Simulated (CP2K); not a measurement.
# Si2NH5F (SMILES F[SiH2]N[SiH2]) at UBLYP-D3(BJ)/DZVP-MOLOPT-SR-GTH (core potential)

Aim: the vertical doublet–quartet gap of Si2NH5F at UBLYP-D3(BJ)/DZVP-MOLOPT-SR-GTH (core potential), from 2 runs. 

Program for the calculation: CP2K 2026.2.

1 further run of the same task is left out (set aside as unsound or not needed).

**1. Starting point**

The species is Si2NH5F (9 atoms), meant as a doublet with charge 0. SMILES: `F[SiH2]N[SiH2]`. The coordinates come from a PBE0-D4/def2-TZVP relaxation. This is one conformer, not always the lowest.

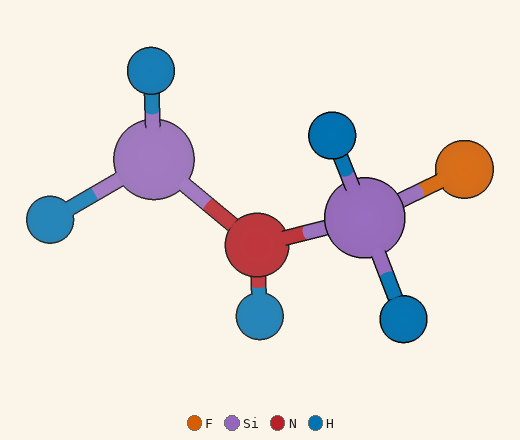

The structure, seen from a chosen angle (fluorine orange, silicon purple, nitrogen red, hydrogen blue).

**2. The energy at UBLYP-D3(BJ)/DZVP-MOLOPT-SR-GTH (core potential)**

molecule.inp

```
&force_eval
   method Quickstep
   &dft
      basis_set_file_name BASIS_MOLOPT
      potential_file_name GTH_POTENTIALS
      multiplicity 2
      unrestricted_kohn_sham T
      &qs
         method GPW
         eps_default 1.0E-10
      &end qs
      &mgrid
         cutoff 400
         rel_cutoff 50
         ngrids 4
      &end mgrid
      &poisson
         periodic NONE
         poisson_solver MULTIPOLE
      &end poisson
      &scf
         scf_guess ATOMIC
         eps_scf 1.0E-05
         max_scf 40
         &ot
            minimizer DIIS
            preconditioner FULL_ALL
         &end ot
         &outer_scf
            eps_scf 1.0E-05
            max_scf 2
         &end outer_scf
      &end scf
      &xc
         &xc_functional BLYP
         &end xc_functional
         &vdw_potential
            potential_type PAIR_POTENTIAL
            &pair_potential
               type DFTD3(BJ)
               parameter_file_name dftd3.dat
               reference_functional BLYP
               r_cutoff 15
            &end pair_potential
         &end vdw_potential
      &end xc
      &print
         &moments
            periodic F
            reference COM
            max_moment 1
         &end moments
         &mo_cubes
            nlumo 2
            nhomo -1
            write_cube F
         &end mo_cubes
         &hirshfeld OFF
         &end hirshfeld
      &end print
   &end dft
   &subsys
      &cell
         abc 10 11.1 10.7
         periodic NONE
      &end cell
      &coord
         F     -1.778200     1.208900    -1.181800
         Si    -0.288000     1.123600    -0.604900
         N      0.241500    -0.491400    -0.403000
         Si     0.023600    -1.533600     0.967900
         H      0.576300     1.799100    -1.598800
         H     -0.302800     1.779800     0.718800
         H      0.600400    -0.942200    -1.234500
         H     -0.246300    -0.650000     2.136200
         H      1.261800    -2.340700     1.182700
      &end coord
      &topology
         &center_coordinates
         &end center_coordinates
      &end topology
      &kind F
         basis_set DZVP-MOLOPT-SR-GTH-q7
         potential GTH-BLYP-q7
      &end kind
      &kind Si
         basis_set DZVP-MOLOPT-SR-GTH-q4
         potential GTH-BLYP-q4
      &end kind
      &kind N
         basis_set DZVP-MOLOPT-SR-GTH-q5
         potential GTH-BLYP-q5
      &end kind
      &kind H
         basis_set DZVP-MOLOPT-SR-GTH-q1
         potential GTH-BLYP-q1
      &end kind
   &end subsys
&end force_eval

&global
   project_name molecule
   run_type ENERGY
   print_level MEDIUM
&end global
```

Launch:

```
$ OMP_NUM_THREADS=1 cp2k.psmp molecule.inp > molecule.out
```

The log of the run:

```text
CP2K| version string:                                       CP2K version 2026.2
[...]
 GLOBAL| Method name                                                        CP2K
[...]
 GLOBAL| Run type                                                         ENERGY
[...]
 DFT| Spin unrestricted (spin-polarized) Kohn-Sham calculation               UKS
 DFT| Multiplicity                                                             2
[...]
 DFT| Charge                                                                   0
[...]
 FUNCTIONAL| BECKE88:
 FUNCTIONAL| LYP:
[...]
 QS| Method:                                                                 GPW
[...]
 QS| Density cutoff [a.u.]:                                                200.0
[...]
 QS| Relative density cutoff [a.u.]:                                        25.0
[...]
                             - Atoms:                                          9
[...]
                             - Spherical basis functions:                     77
[...]
 Number of electrons:                                                         13
[...]
     1 OT DIIS     0.15E+00    2.5     0.09801565       -42.4336570962 -4.24E+01
[...]
    24 OT DIIS     0.15E+00    3.8     0.00000852       -44.9807051351 -6.00E-08
  *** SCF run converged in    24 steps ***
[...]
  Overlap energy of the core charge distribution:               0.00000013818474
  Self energy of the core charge distribution:               -117.13984390114619
  Core Hamiltonian energy:                                     32.70542735611465
  Hartree energy:                                              50.86303648171494
  Exchange-correlation energy:                                -11.39336802142540
  Dispersion energy:                                           -0.01595718854965
  Total energy:                                               -44.98070513510693
[...]
                     Mulliken Population Analysis
 #  Atom  Element  Kind  Atomic population (alpha,beta) Net charge  Spin moment
       1     F        1         3.673608     3.673681    -0.347289    -0.000074
       2     Si       2         1.826584     1.812944     0.360472     0.013640
       3     N        3         2.697580     2.616014    -0.313594     0.081566
       4     Si       2         2.388471     1.571412     0.040117     0.817059
       5     H        4         0.484415     0.480957     0.034628     0.003457
       6     H        4         0.482456     0.482820     0.034724    -0.000364
       7     H        4         0.438421     0.442043     0.119536    -0.003621
       8     H        4         0.500115     0.465603     0.034282     0.034512
       9     H        4         0.508350     0.454525     0.037125     0.053825
 # Total charge and spin       13.000000    12.000000     0.000000     1.000000
[...]
  Dipole moment [Debye]
    X=  0.1417607E+01 Y= -0.5465217E+00 Z= -0.2918963E+00  Total=      1.5470935
[...]
 HOMO - LUMO gap [eV] :    4.436337
 ENERGY| Total FORCE_EVAL ( QS ) energy [hartree]            -44.980705135106930
[...]
```

Wall time 83 s (1 thread of Arm Neoverse V1, shared host); peak memory 1.2 GiB.

**3. The quartet**

qs.inp

```
&GLOBAL
  PROJECT qs
  RUN_TYPE ENERGY
  PRINT_LEVEL MEDIUM
&END
&FORCE_EVAL
  METHOD QS
  &DFT
    BASIS_SET_FILE_NAME BASIS_MOLOPT
    POTENTIAL_FILE_NAME GTH_POTENTIALS
    CHARGE 0
    MULTIPLICITY 4
    UKS T
    # Quickstep
    &QS
      METHOD GPW
      EPS_DEFAULT 1.0E-10
    &END
    &MGRID
      CUTOFF 400
      REL_CUTOFF 50
      NGRIDS 4
    &END
    &POISSON
      PERIODIC NONE
      POISSON_SOLVER MULTIPOLE
    &END
    # self-consistent field
    &SCF
      SCF_GUESS ATOMIC
      EPS_SCF 1.0E-05
      MAX_SCF 40
      &OT ON
        MINIMIZER DIIS
        PRECONDITIONER FULL_ALL
      &END
      &OUTER_SCF
        EPS_SCF 1.0E-05
        MAX_SCF 2
      &END
    &END
    &XC
      &XC_FUNCTIONAL BLYP
      &END
      &VDW_POTENTIAL
        POTENTIAL_TYPE PAIR_POTENTIAL
        &PAIR_POTENTIAL
          TYPE DFTD3(BJ)
          PARAMETER_FILE_NAME dftd3.dat
          REFERENCE_FUNCTIONAL BLYP
          R_CUTOFF 15
        &END
      &END
    &END
    # extra output
    &PRINT
      &MOMENTS
        PERIODIC F
        REFERENCE COM
        MAX_MOMENT 1
      &END
      &MO_CUBES
        NLUMO 2
        NHOMO -1
        WRITE_CUBE F
      &END
      &HIRSHFELD OFF
      &END
    &END
  &END
  # structure
  &SUBSYS
    &CELL
      ABC [angstrom] 10 11.1 10.7
      PERIODIC NONE
    &END
    &COORD
      UNIT bohr
      F     -3.3603110     2.2844899    -2.2332783
      Si    -0.5442411     2.1232963    -1.1430953
      N      0.4563689    -0.9286114    -0.7615596
      Si     0.0445975    -2.8980840     1.8290659
      H      1.0890492     3.3998063    -3.0212941
      H     -0.5722091     3.3633346     1.3583351
      H      1.1345916    -1.7805000    -2.3328669
      H     -0.4654395    -1.2283220     4.0368329
      H      2.3844564    -4.4232819     2.2349791
    &END
    &TOPOLOGY
      &CENTER_COORDINATES
      &END
    &END
    &KIND F
      BASIS_SET DZVP-MOLOPT-SR-GTH-q7
      POTENTIAL GTH-BLYP-q7
    &END
    &KIND Si
      BASIS_SET DZVP-MOLOPT-SR-GTH-q4
      POTENTIAL GTH-BLYP-q4
    &END
    &KIND N
      BASIS_SET DZVP-MOLOPT-SR-GTH-q5
      POTENTIAL GTH-BLYP-q5
    &END
    &KIND H
      BASIS_SET DZVP-MOLOPT-SR-GTH-q1
      POTENTIAL GTH-BLYP-q1
    &END
  &END
&END
```

Launch:

```
$ OMP_NUM_THREADS=1 cp2k.psmp qs.inp > qs.out
```

The log of the run, shortened:

```text
CP2K| version string:                                       CP2K version 2026.2
[...]
 GLOBAL| Method name                                                        CP2K
[...]
 GLOBAL| Run type                                                         ENERGY
[...]
 DFT| Spin unrestricted (spin-polarized) Kohn-Sham calculation               UKS
 DFT| Multiplicity                                                             4
[...]
 DFT| Charge                                                                   0
[...]
 FUNCTIONAL| BECKE88:
 FUNCTIONAL| LYP:
[...]
 QS| Method:                                                                 GPW
[...]
 QS| Density cutoff [a.u.]:                                                200.0
[...]
 QS| Relative density cutoff [a.u.]:                                        25.0
[...]
                             - Atoms:                                          9
[...]
                             - Spherical basis functions:                     77
[...]
 Number of electrons:                                                         14
[...]
     1 OT DIIS     0.15E+00    3.3     0.08972787       -42.6735236959 -4.27E+01
[...]
    19 OT DIIS     0.15E+00    3.7     0.00000947       -44.7272908812 -1.11E-07
  *** SCF run converged in    19 steps ***
[...]
  Overlap energy of the core charge distribution:               0.00000013818469
  Self energy of the core charge distribution:               -117.13984390114619
  Core Hamiltonian energy:                                     32.83113274455005
  Hartree energy:                                              50.93441067788984
  Exchange-correlation energy:                                -11.33703335213003
  Dispersion energy:                                           -0.01595718858889
  Total energy:                                               -44.72729088124054
[...]
                     Mulliken Population Analysis
 #  Atom  Element  Kind  Atomic population (alpha,beta) Net charge  Spin moment
       1     F        1         3.681477     3.634552    -0.316029     0.046925
       2     Si       2         2.072591     1.727191     0.200218     0.345400
       3     N        3         2.842706     2.141225     0.016070     0.701481
[...]
  Dipole moment [Debye]
    X=  0.1611591E+01 Y= -0.6546146E-01 Z= -0.1276009E+01  Total=      2.0566259
[...]
 HOMO - LUMO gap [eV] :    0.392612
 ENERGY| Total FORCE_EVAL ( QS ) energy [hartree]            -44.727290881240542
[...]
```

It took 3.8 min on 1 thread of Arm Neoverse V1, shared host; peak memory 1.2 GiB.

**4. Results**

Level: UBLYP-D3(BJ)/DZVP-MOLOPT-SR-GTH (core potential).

| quantity | value |
| --- | --- |
| doublet: total energy | -44.98071 Eh |
| doublet: dipole moment | 1.55 D |
| doublet: HOMO energy (highest over α and β) | -4.45 eV |
| doublet: LUMO energy (lowest over α and β) | -2.75 eV |
| doublet: dispersion energy | -41.90 kJ/mol |
| doublet: ⟨S²⟩ | 0.752 |
| quartet: total energy | -44.72729 Eh |
| quartet: dipole moment | 2.06 D |
| quartet: HOMO energy (highest over α and β) | -1.00 eV |
| quartet: dispersion energy | -41.90 kJ/mol |
| quartet: ⟨S²⟩ | 3.756 |
| vertical energy of the quartet above the doublet | 6.896 eV |

At this shape the quartet lies 6.90 eV (159 kcal/mol) above the doublet.
